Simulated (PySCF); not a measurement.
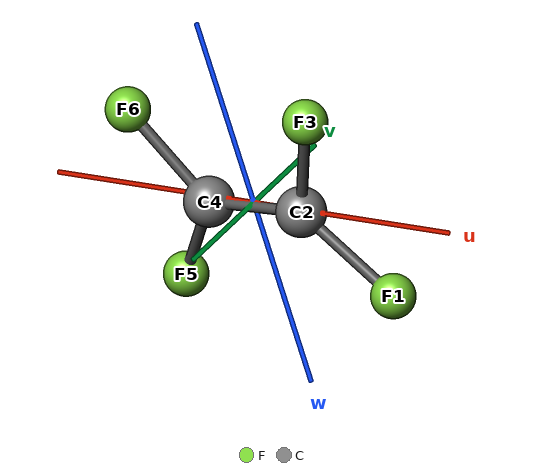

The lines u, v and w are the principal axes of the static dipole polarisability. Geometry: a frame of a GFN2-xTB molecular-dynamics simulation, not a minimum. Level of theory: PBE0/def2-SVPD (PySCF 2.14.0).

Question: Along which axis is the molecule most polarisable, and along which least?

Answer: Most along u (in the molecular plane, nearly parallel to the C2–C4 bond), least along v (normal to the molecular plane).

Question: Give the three principal values.

Answer: u 37.8, v 20.6, w 28.6 bohr³; mean 29.0, anisotropy 15.0 bohr³.

The TDDFT PBE0/def2-SVPD run behind this (6 atoms in its input) took 3 s on one thread of AMD EPYC 9R45, with a peak memory of 0.55 GiB. The host was shared, so the time is rough.
